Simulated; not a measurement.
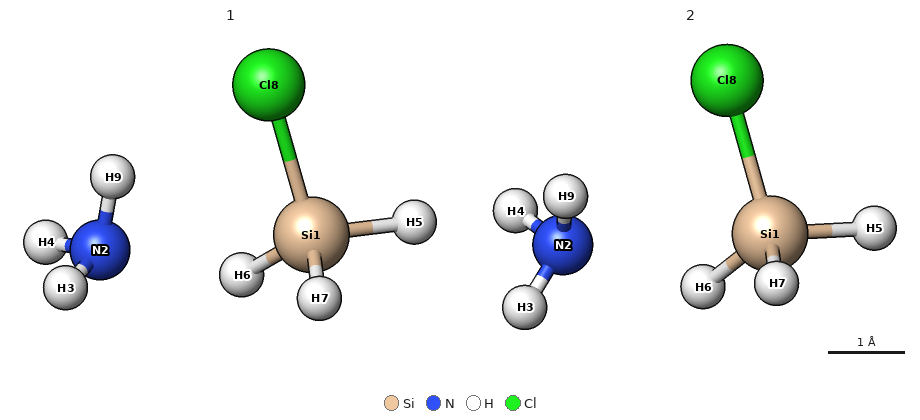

Two geometries of SiNH₆Cl, drawn at one scale. One is the start of a relaxation, the other its converged end. Style: ball-and-stick. Shown at a tilt.

The calculation used RKS B3LYP-D4/cc-pVDZ. Set-up: no spin polarisation; force threshold 0.03 eV/Å; at most 50 steps.

Which geometry has the lower energy?

Answer. Structure 2 is the relaxed one. The run was meant to prepare an end point of a later path (reaction) calculation, from a guessed geometry; whether the relaxed structure still is that end point isn't judged here. The atom that moves furthest after the best rigid fit is H9 (0.55 Å). Largest moves by element: H 0.55 Å, Cl 0.35 Å, N 0.08 Å, Si 0.03 Å. Among the contacts that change: N2–H9 1.039 → 1.024 Å, Si1–Cl8 2.127 → 2.114 Å. The energy falls by 3.11 kJ/mol in 15 accepted moves (18 points after the start). Largest force component: 0.53 eV/Å at the start, 0.013 eV/Å at the end. The line search rejected the trial steps at points 9, 10, 12 of the run, counted from 0. The forces were under the threshold at step 11 (counted from 0), but the run went on from there.

Limits of the set-up: the start holds two separate molecules, 2.6 Å apart at their closest, whose relative position is a soft coordinate.

Run time: the B3LYP-D4/cc-pVDZ relaxation behind this (9 atoms in its input) took 48 s on one thread of Arm Neoverse V2, with a peak memory of 0.16 GiB. Command: `dft run input.yaml --threads 1 --pin off --max-ram 2048MiB --backend cpu --events-out ev --progress --plain --runs-dir out`. The host was shared, so the time is rough. The program was a development build.
